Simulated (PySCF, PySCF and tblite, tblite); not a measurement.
**2-ethyltetrahydrofuran (C₆H₁₂O): a scan of pseudorotation**

Aim: follow energy and NMR parameters of 2-ethyltetrahydrofuran (C₆H₁₂O) (`CC[C@H]1CCCO1`) along pseudorotation.

Programs: PySCF 2.14.0 with density-fitted response routines of our own, and tblite 0.8.0. All values are computed, except where a source is named. Atoms count from 0 throughout.

## (1) The starting structure

19 atoms, charge 0, multiplicity 1; geometry from: force field or distance geometry start.

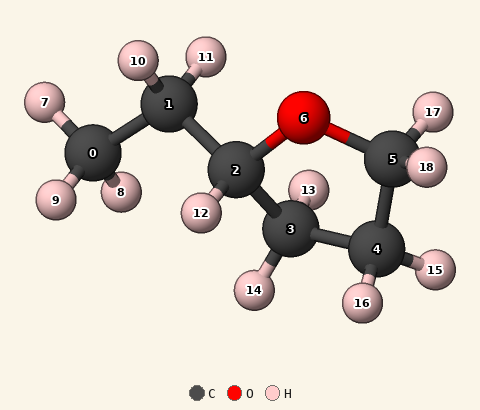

The starting geometry (carbon dark grey, oxygen red, hydrogen pink), atoms numbered.

## (2) GFN2-xTB relaxation, start minimum

The job: settings as JSON, then the geometry in Å.

```
{"job": {"xc": "GFN2-xTB", "basis": "xTB", "kind": "relax"}, "charge": 0, "multiplicity": 1}
C      2.524000    -0.416700     0.203000
C      1.469400     0.697100     0.214800
C      0.175600     0.291300    -0.449100
C     -0.568900    -0.850600     0.204800
C     -1.994600    -0.589600    -0.190800
C     -2.063400     0.921700    -0.130400
O     -0.741900     1.414700    -0.428800
H      3.455800    -0.056000     0.656100
H      2.186200    -1.290200     0.773600
H      2.725700    -0.732000    -0.817200
H      1.875800     1.580100    -0.276200
H      1.277200     0.997000     1.261500
H      0.345000     0.063700    -1.498900
H     -0.478900    -0.800500     1.302500
H     -0.208900    -1.829700    -0.106500
H     -2.738700    -1.076200     0.449600
H     -2.150800    -0.918500    -1.227300
H     -2.320300     1.255500     0.880500
H     -2.778100     1.348400    -0.828800
```

Started as:

```console
> OMP_NUM_THREADS=1 python ens_run.py task.json out
```

This one command runs the whole study; its stages follow in the order run.

Output:

```text
step      E/eV     max force
  0    -626.88755    1.154
  1    -626.93799    0.244
  2    -626.94317    0.145
  3    -626.94618    0.137
  4    -626.94867    0.111
  5    -626.95004    0.090
  6    -626.95101    0.075
  7    -626.95177    0.068
  8    -626.95237    0.060
  9    -626.95273    0.037
 10    -626.95295    0.034
 11    -626.95318    0.041
 12    -626.95348    0.058
 13    -626.95383    0.051
 14    -626.95415    0.044
 15    -626.95440    0.042
 16    -626.95461    0.037
 17    -626.95482    0.036
 18    -626.95506    0.036
 19    -626.95534    0.047
 20    -626.95571    0.057
 21    -626.95619    0.059
 22    -626.95671    0.056
 23    -626.95719    0.061
 24    -626.95756    0.044
 25    -626.95785    0.035
 26    -626.95813    0.034
 27    -626.95844    0.044
 28    -626.95874    0.043
 29    -626.95902    0.037
 30    -626.95925    0.034
 31    -626.95946    0.031
 32    -626.95966    0.036
 33    -626.95993    0.040
 34    -626.96029    0.044
 35    -626.96067    0.044
 36    -626.96096    0.036
 37    -626.96117    0.026
 38    -626.96134    0.026
 39    -626.96153    0.026
 40    -626.96174    0.036
 41    -626.96197    0.042
 42    -626.96225    0.041
 43    -626.96260    0.054
 44    -626.96302    0.061
 45    -626.96348    0.057
 46    -626.96393    0.045
 47    -626.96440    0.055
 48    -626.96492    0.056
 49    -626.96506    0.070
 50    -626.96568    0.048
 51    -626.96594    0.038
 52    -626.96629    0.027
 53    -626.96636    0.025
 54    -626.96647    0.022
 55    -626.96653    0.021
 56    -626.96661    0.020
 57    -626.96666    0.016
 58    -626.96671    0.017
 59    -626.96676    0.017
 60    -626.96683    0.024
 61    -626.96692    0.028
 62    -626.96704    0.029
 63    -626.96717    0.029
 64    -626.96733    0.037
 65    -626.96751    0.037
 66    -626.96772    0.035
 67    -626.96796    0.039
 68    -626.96817    0.027
 69    -626.96831    0.024
 70    -626.96840    0.027
 71    -626.96846    0.020
 72    -626.96852    0.016
 73    -626.96858    0.016
 74    -626.96862    0.014
 75    -626.96867    0.012
 76    -626.96871    0.014
 77    -626.96874    0.015
 78    -626.96879    0.019
 79    -626.96885    0.022
 80    -626.96893    0.022
 81    -626.96901    0.029
 82    -626.96910    0.037
 83    -626.96922    0.041
 84    -626.96938    0.038
 85    -626.96955    0.026
 86    -626.96967    0.025
 87    -626.96974    0.020
 88    -626.96980    0.016
 89    -626.96985    0.025
 90    -626.96989    0.014
 91    -626.96993    0.011
 92    -626.96995    0.009
 93    -626.96996    0.007
 94    -626.96997    0.006
 95    -626.96997    0.006
 96    -626.96998    0.006
 97    -626.96999    0.007
 98    -626.97000    0.008
 99    -626.97000    0.008
100    -626.97001    0.008
101    -626.97002    0.007
102    -626.97003    0.006
103    -626.97004    0.007
104    -626.97005    0.007
105    -626.97006    0.010
106    -626.97007    0.011
107    -626.97008    0.009
108    -626.97010    0.008
109    -626.97011    0.009
110    -626.97012    0.009
111    -626.97013    0.008
112    -626.97014    0.007
113    -626.97015    0.006
114    -626.97015    0.006
115    -626.97016    0.008
116    -626.97016    0.006
117    -626.97017    0.004
118    -626.97017    0.003
```

Gain 0.083 eV; displacement 0.25 Å root mean square.

## (3) Relaxed scan, pseudorotation

The job: settings as JSON, then the geometry in Å.

```
{"job": {"xc": "GFN2-xTB", "basis": "xTB", "coordinate": [["phase", [2, 3, 4, 5, 6], 1]], "kind": "drive"}, "charge": 0, "multiplicity": 1}
C      2.497887    -0.324291     0.304722
C      1.375156     0.701589     0.226904
C      0.187753     0.199579    -0.600677
C     -0.576014    -0.957580     0.071815
C     -2.042472    -0.567843    -0.110514
C     -1.942847     0.955792    -0.109546
O     -0.754625     1.249639    -0.810423
H      3.331764     0.072521     0.878537
H      2.156553    -1.239160     0.783428
H      2.854441    -0.572720    -0.692425
H      1.742266     1.617913    -0.238694
H      1.027749     0.955661     1.230886
H      0.551679    -0.095183    -1.594757
H     -0.329382    -0.997266     1.133828
H     -0.337865    -1.918800    -0.377857
H     -2.688109    -0.947772     0.677901
H     -2.413137    -0.913925    -1.075802
H     -1.885669     1.337446     0.921552
H     -2.764933     1.453652    -0.626339
```

Output:

```text
point  coordinate     E/eV
  0     -0.000     -626.97009
  1     17.900     -626.96457
  2     35.900     -626.95367
  3     54.000     -626.94703
  4     72.000     -626.94861
  5     90.000     -626.95076
  6    108.000     -626.95057
  7    126.000     -626.95091
  8    144.000     -626.95281
  9    162.000     -626.95401
 10    180.000     -626.95303
 11    198.000     -626.95059
 12    216.000     -626.94988
 13    234.000     -626.94835
 14    252.000     -626.94531
 15    270.000     -626.94312
 16    288.000     -626.94398
 17    306.100     -626.95036
 18    324.100     -626.95796
 19    342.000     -626.96635
```

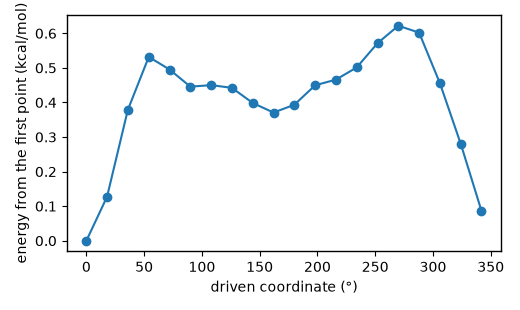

Energy along the scan.

## (4) Shieldings, coordinate held at 0: PBE0/pcSseg-1

The job: settings as JSON, then the geometry in Å.

```
{"job": {"kind": "nmr", "xc": "PBE0", "basis": "pcSseg-1", "every": 2, "pop": false}, "charge": 0, "multiplicity": 1}
C      2.499814    -0.321471     0.305263
C      1.374913     0.702334     0.227725
C      0.188919     0.199437    -0.601775
C     -0.576062    -0.958244     0.068577
C     -2.042657    -0.567105    -0.110865
C     -1.941134     0.956689    -0.111386
O     -0.754728     1.247353    -0.816751
H      3.333120     0.077424     0.878393
H      2.161883    -1.237189     0.784532
H      2.856897    -0.568567    -0.692109
H      1.742499     1.618518    -0.237773
H      1.026523     0.957028     1.231223
H      0.555822    -0.095159    -1.594551
H     -0.328434    -0.999297     1.130201
H     -0.339524    -1.919147    -0.382568
H     -2.686853    -0.946339     0.679274
H     -2.415125    -0.913507    -1.075480
H     -1.880720     1.339667     0.919284
H     -2.764107     1.455033    -0.626552
```

Output:

```text
coarse grid: 15048 points
cycle   1  E = -310.5419796377  dE =  7.845e-01  |g| = 6.020e-01  |ddm| = 3.679e+00
cycle   2  E = -310.4910290383  dE =  5.095e-02  |g| = 8.153e-01  |ddm| = 1.332e+00
cycle   3  E = -310.6173381829  dE = -1.263e-01  |g| = 9.561e-02  |ddm| = 8.659e-01
cycle   4  E = -310.6188652040  dE = -1.527e-03  |g| = 3.566e-02  |ddm| = 8.989e-02
cycle   5  E = -310.6191518292  dE = -2.866e-04  |g| = 5.230e-03  |ddm| = 3.390e-02
cycle   6  E = -310.6191572512  dE = -5.422e-06  |g| = 8.836e-04  |ddm| = 5.235e-03
final grid: 142920 points
cycle   7  E = -310.6743482007  dE = -4.130e-05  |g| = 1.347e-02  |ddm| = 2.978e-02
cycle   8  E = -310.6743108762  dE =  3.732e-05  |g| = 1.960e-02  |ddm| = 2.350e-02
cycle   9  E = -310.6743853136  dE = -7.444e-05  |g| = 1.565e-03  |ddm| = 1.462e-02
cycle  10  E = -310.6743858312  dE = -5.176e-07  |g| = 2.221e-04  |ddm| = 1.681e-03
cycle  11  E = -310.6743858410  dE = -9.792e-09  |g| = 5.115e-05  |ddm| = 2.520e-04
cycle  12  E = -310.6743858415  dE = -4.851e-10  |g| = 2.215e-05  |ddm| = 6.688e-05
converged SCF energy = -310.6743858415

GIAO shielding tensors (ppm)
atom      isotropic    diamagn.    paramagn.     s11        s22        s33       span
  0 C      175.130     247.641     -72.512    167.525    170.498    187.365     19.840
  1 C      152.142     247.692     -95.550    139.859    146.434    170.132     30.273
  2 C      101.861     246.439    -144.578     60.182     92.407    152.993     92.811
  3 C      151.504     250.239     -98.735    130.458    153.524    170.530     40.072
  4 C      155.026     250.277     -95.251    129.145    164.668    171.266     42.120
  5 C      115.597     244.873    -129.276     74.463    109.247    163.079     88.616
  6 O      258.486     398.268    -139.783    171.486    263.173    340.798    169.312
  7 H       30.599      27.860       2.739     25.958     27.580     38.258     12.300
  8 H       31.086      30.603       0.483     26.089     31.021     36.148     10.060
  9 H       30.966      29.698       1.268     26.787     28.803     37.309     10.522
 10 H       29.797      31.084      -1.287     24.611     29.397     35.382     10.771
 11 H       30.522      32.130      -1.608     26.283     30.877     34.407      8.124
 12 H       27.678      32.754      -5.076     24.029     27.228     31.776      7.747
 13 H       30.429      32.788      -2.359     25.201     30.675     35.411     10.210
 14 H       29.621      31.785      -2.164     25.009     28.392     35.462     10.453
 15 H       29.945      29.789       0.156     25.668     27.016     37.152     11.484
 16 H       29.845      30.333      -0.488     25.078     27.300     37.158     12.079
 17 H       27.965      30.245      -2.280     23.128     26.318     34.449     11.322
 18 H       27.565      28.424      -0.859     23.018     25.891     33.786     10.768
```

Run time: 21 s. Hardware: 1 thread of Arm Neoverse V1, shared host; peak memory 0.82 GiB.

This run: HOMO -6.99 eV, LUMO 1.42 eV; dipole 1.62 D.

## (5) Shieldings, coordinate held at 72: PBE0/pcSseg-1

The job: settings as JSON, then the geometry in Å.

```
{"job": {"kind": "nmr", "xc": "PBE0", "basis": "pcSseg-1", "every": 2, "pop": false}, "charge": 0, "multiplicity": 1}
C      2.426598    -0.216792     0.469774
C      1.174426     0.633850     0.307036
C      0.230507     0.081602    -0.771693
C     -0.606824    -1.107684    -0.273941
C     -1.898325    -0.451251     0.236419
C     -1.802661     0.999366    -0.275145
O     -0.721462     1.047175    -1.180427
H      3.075651     0.209795     1.230585
H      2.174027    -1.232098     0.766977
H      2.979474    -0.263083    -0.465631
H      1.456738     1.647080     0.013903
H      0.643292     0.695668     1.258603
H      0.815549    -0.164166    -1.664018
H     -0.091489    -1.668139     0.502390
H     -0.822286    -1.781216    -1.102841
H     -1.959644    -0.473523     1.323536
H     -2.778404    -0.951781    -0.162351
H     -1.632845     1.696805     0.557014
H     -2.693076     1.320572    -0.819026
```

Output:

```text
coarse grid: 15048 points
cycle   1  E = -310.5407619280  dE =  7.828e-01  |g| = 5.984e-01  |ddm| = 3.695e+00
cycle   2  E = -310.4924200524  dE =  4.834e-02  |g| = 8.040e-01  |ddm| = 1.257e+00
cycle   3  E = -310.6152234092  dE = -1.228e-01  |g| = 9.325e-02  |ddm| = 8.043e-01
cycle   4  E = -310.6166469456  dE = -1.424e-03  |g| = 3.603e-02  |ddm| = 8.641e-02
cycle   5  E = -310.6169386059  dE = -2.917e-04  |g| = 5.341e-03  |ddm| = 3.410e-02
cycle   6  E = -310.6169442530  dE = -5.647e-06  |g| = 9.921e-04  |ddm| = 5.569e-03
final grid: 142920 points
cycle   7  E = -310.6724159459  dE = -5.074e-05  |g| = 1.307e-02  |ddm| = 3.676e-02
cycle   8  E = -310.6723819760  dE =  3.397e-05  |g| = 1.879e-02  |ddm| = 2.238e-02
cycle   9  E = -310.6724515437  dE = -6.957e-05  |g| = 1.567e-03  |ddm| = 1.374e-02
cycle  10  E = -310.6724520478  dE = -5.041e-07  |g| = 2.521e-04  |ddm| = 1.642e-03
cycle  11  E = -310.6724520603  dE = -1.243e-08  |g| = 5.524e-05  |ddm| = 2.807e-04
cycle  12  E = -310.6724520609  dE = -5.829e-10  |g| = 2.200e-05  |ddm| = 7.616e-05
converged SCF energy = -310.6724520609

GIAO shielding tensors (ppm)
atom      isotropic    diamagn.    paramagn.     s11        s22        s33       span
  0 C      173.974     246.939     -72.965    164.931    169.290    187.702     22.771
  1 C      156.704     249.003     -92.299    134.128    161.406    174.578     40.450
  2 C      101.141     246.741    -145.600     65.394     88.057    149.971     84.577
  3 C      156.591     249.274     -92.683    133.173    159.429    177.171     43.998
  4 C      161.056     250.566     -89.510    127.703    176.108    179.357     51.654
  5 C      117.561     244.612    -127.051     71.637    110.870    170.178     98.541
  6 O      250.903     398.196    -147.294    175.983    237.344    339.382    163.399
  7 H       30.567      28.066       2.502     25.919     27.545     38.238     12.319
  8 H       31.071      30.399       0.672     26.051     30.733     36.428     10.377
  9 H       30.905      29.448       1.457     26.557     28.739     37.419     10.862
 10 H       30.323      31.573      -1.250     24.900     30.152     35.919     11.018
 11 H       30.440      32.685      -2.245     25.400     32.221     33.698      8.297
 12 H       27.717      32.587      -4.871     24.108     27.323     31.719      7.611
 13 H       30.088      32.141      -2.054     25.245     29.435     35.583     10.338
 14 H       29.837      31.331      -1.494     24.172     27.805     37.533     13.360
 15 H       29.888      30.885      -0.996     25.966     27.078     36.621     10.655
 16 H       29.740      29.719       0.021     24.584     27.293     37.343     12.759
 17 H       27.813      30.172      -2.359     23.495     26.150     33.794     10.299
 18 H       27.558      28.627      -1.068     22.755     26.062     33.858     11.103
```

Wall time 21 s (1 thread of Arm Neoverse V1, shared host); peak memory 0.85 GiB.

In short: HOMO -7.06 eV, LUMO 1.28 eV; dipole 1.59 D.

## (6) Shieldings, coordinate held at 144: PBE0/pcSseg-1

The job: settings as JSON, then the geometry in Å.

```
{"job": {"kind": "nmr", "xc": "PBE0", "basis": "pcSseg-1", "every": 2, "pop": false}, "charge": 0, "multiplicity": 1}
C      2.453842    -0.344699     0.449915
C      1.252513     0.590173     0.412767
C      0.239454     0.210186    -0.676514
C     -0.617807    -1.007458    -0.310945
C     -1.820700    -0.361836     0.372172
C     -1.967749     0.931200    -0.428168
O     -0.673433     1.284803    -0.881670
H      3.159236    -0.019052     1.210428
H      2.152018    -1.363980     0.680106
H      2.963159    -0.348485    -0.511248
H      1.587366     1.607435     0.202015
H      0.753685     0.599222     1.383726
H      0.781891     0.057053    -1.618933
H     -0.089055    -1.706682     0.331402
H     -0.933032    -1.529709    -1.215124
H     -1.592570    -0.141796     1.415343
H     -2.717365    -0.975542     0.330858
H     -2.368864     1.759490     0.162749
H     -2.619198     0.774217    -1.299747
```

Output:

```text
coarse grid: 15048 points
cycle   1  E = -310.5414304729  dE =  7.882e-01  |g| = 6.045e-01  |ddm| = 3.668e+00
cycle   2  E = -310.4901983004  dE =  5.123e-02  |g| = 8.181e-01  |ddm| = 1.318e+00
cycle   3  E = -310.6174175917  dE = -1.272e-01  |g| = 9.429e-02  |ddm| = 8.509e-01
cycle   4  E = -310.6188845700  dE = -1.467e-03  |g| = 3.621e-02  |ddm| = 8.914e-02
cycle   5  E = -310.6191792107  dE = -2.946e-04  |g| = 5.432e-03  |ddm| = 3.574e-02
cycle   6  E = -310.6191850581  dE = -5.847e-06  |g| = 1.015e-03  |ddm| = 5.684e-03
final grid: 142920 points
cycle   7  E = -310.6739477161  dE = -3.823e-05  |g| = 1.358e-02  |ddm| = 2.981e-02
cycle   8  E = -310.6739091863  dE =  3.853e-05  |g| = 1.981e-02  |ddm| = 2.415e-02
cycle   9  E = -310.6739853565  dE = -7.617e-05  |g| = 1.540e-03  |ddm| = 1.512e-02
cycle  10  E = -310.6739858567  dE = -5.002e-07  |g| = 2.115e-04  |ddm| = 1.600e-03
cycle  11  E = -310.6739858655  dE = -8.795e-09  |g| = 4.953e-05  |ddm| = 2.343e-04
cycle  12  E = -310.6739858659  dE = -4.394e-10  |g| = 2.172e-05  |ddm| = 6.342e-05
converged SCF energy = -310.6739858659

GIAO shielding tensors (ppm)
atom      isotropic    diamagn.    paramagn.     s11        s22        s33       span
  0 C      173.936     247.458     -73.522    165.872    168.059    187.877     22.005
  1 C      153.087     248.284     -95.197    135.298    152.035    171.927     36.629
  2 C      100.835     246.411    -145.577     64.896     86.296    151.313     86.417
  3 C      155.932     249.766     -93.834    136.033    160.482    171.282     35.249
  4 C      159.187     250.564     -91.377    133.735    169.268    174.557     40.822
  5 C      114.867     242.790    -127.923     71.746    106.740    166.115     94.370
  6 O      264.295     398.843    -134.547    178.396    262.130    352.360    173.965
  7 H       30.624      28.028       2.596     25.999     27.623     38.249     12.250
  8 H       31.070      30.603       0.467     26.027     30.844     36.340     10.313
  9 H       30.928      29.570       1.359     26.661     28.756     37.368     10.707
 10 H       30.160      31.498      -1.338     24.971     30.189     35.321     10.350
 11 H       30.655      32.586      -1.931     26.244     31.846     33.876      7.633
 12 H       27.674      32.561      -4.887     24.184     27.315     31.523      7.339
 13 H       30.047      32.302      -2.255     25.359     29.188     35.595     10.236
 14 H       29.895      31.735      -1.841     24.795     27.557     37.332     12.537
 15 H       29.811      31.642      -1.832     25.733     27.587     36.112     10.378
 16 H       30.028      29.780       0.247     25.930     26.743     37.410     11.480
 17 H       27.449      28.515      -1.067     23.108     25.758     33.480     10.372
 18 H       27.788      28.857      -1.068     22.310     26.051     35.004     12.693
```

Run time: 21 s. Hardware: 1 thread of Arm Neoverse V1, shared host; peak memory 0.85 GiB.

Key values: HOMO -6.93 eV, LUMO 1.36 eV; dipole 1.69 D.

## (7) Shieldings, coordinate held at 216: PBE0/pcSseg-1

The job: settings as JSON, then the geometry in Å.

```
{"job": {"kind": "nmr", "xc": "PBE0", "basis": "pcSseg-1", "every": 2, "pop": false}, "charge": 0, "multiplicity": 1}
C      2.526138    -0.426497     0.188925
C      1.442323     0.614241     0.434861
C      0.183540     0.337197    -0.381418
C     -0.599610    -0.918398     0.068025
C     -2.052282    -0.436490     0.187000
C     -2.004515     0.941966    -0.482304
O     -0.708245     1.431897    -0.241220
H      3.407140    -0.201601     0.784351
H      2.176525    -1.420933     0.455675
H      2.812945    -0.436286    -0.860077
H      1.807562     1.605730     0.163454
H      1.172542     0.639533     1.491988
H      0.455876     0.237230    -1.446087
H     -0.227237    -1.279297     1.025288
H     -0.498957    -1.718387    -0.663490
H     -2.336640    -0.331306     1.233548
H     -2.759789    -1.102432    -0.302439
H     -2.714391     1.657411    -0.066892
H     -2.180404     0.845968    -1.565303
```

Output:

```text
coarse grid: 15048 points
cycle   1  E = -310.5423886523  dE =  7.876e-01  |g| = 5.997e-01  |ddm| = 3.699e+00
cycle   2  E = -310.4880832800  dE =  5.431e-02  |g| = 8.225e-01  |ddm| = 1.333e+00
cycle   3  E = -310.6172179996  dE = -1.291e-01  |g| = 9.638e-02  |ddm| = 8.702e-01
cycle   4  E = -310.6187816914  dE = -1.564e-03  |g| = 3.547e-02  |ddm| = 9.051e-02
cycle   5  E = -310.6190648852  dE = -2.832e-04  |g| = 5.296e-03  |ddm| = 3.315e-02
cycle   6  E = -310.6190704229  dE = -5.538e-06  |g| = 1.028e-03  |ddm| = 5.379e-03
final grid: 142920 points
cycle   7  E = -310.6745031080  dE = -5.127e-05  |g| = 1.309e-02  |ddm| = 3.832e-02
cycle   8  E = -310.6744705057  dE =  3.260e-05  |g| = 1.864e-02  |ddm| = 2.253e-02
cycle   9  E = -310.6745387034  dE = -6.820e-05  |g| = 1.641e-03  |ddm| = 1.380e-02
cycle  10  E = -310.6745392617  dE = -5.583e-07  |g| = 2.316e-04  |ddm| = 1.743e-03
cycle  11  E = -310.6745392723  dE = -1.066e-08  |g| = 5.536e-05  |ddm| = 2.605e-04
cycle  12  E = -310.6745392729  dE = -5.659e-10  |g| = 2.375e-05  |ddm| = 7.039e-05
converged SCF energy = -310.6745392729

GIAO shielding tensors (ppm)
atom      isotropic    diamagn.    paramagn.     s11        s22        s33       span
  0 C      174.223     247.499     -73.276    166.468    168.815    187.386     20.918
  1 C      152.718     246.872     -94.154    141.487    146.297    170.369     28.882
  2 C      101.257     246.359    -145.102     61.030     88.075    154.666     93.636
  3 C      153.840     250.554     -96.714    128.352    156.567    176.601     48.250
  4 C      158.271     249.618     -91.347    129.629    169.734    175.449     45.820
  5 C      114.866     245.057    -130.192     70.652    106.725    167.221     96.569
  6 O      244.867     398.531    -153.664    171.681    254.389    308.531    136.850
  7 H       30.568      27.766       2.802     25.989     27.490     38.225     12.235
  8 H       30.987      30.567       0.420     26.016     30.990     35.956      9.940
  9 H       30.900      29.699       1.201     26.686     28.746     37.267     10.581
 10 H       29.704      30.897      -1.194     24.591     29.334     35.187     10.596
 11 H       30.566      32.010      -1.444     26.547     30.349     34.801      8.254
 12 H       28.103      32.980      -4.878     25.132     27.038     32.138      7.006
 13 H       30.379      32.847      -2.467     25.175     30.440     35.524     10.349
 14 H       29.818      32.245      -2.427     24.847     28.745     35.861     11.015
 15 H       29.862      30.522      -0.660     24.899     27.669     37.018     12.119
 16 H       29.975      29.647       0.328     25.400     27.264     37.262     11.862
 17 H       27.527      28.590      -1.063     22.948     25.847     33.785     10.838
 18 H       28.106      29.577      -1.471     22.668     26.808     34.841     12.173
```

It took 21 s on 1 thread of Arm Neoverse V1, shared host; peak memory 0.85 GiB.

This run: HOMO -7.20 eV, LUMO 1.40 eV; dipole 1.48 D.

(Continued in part 2 of 4.)
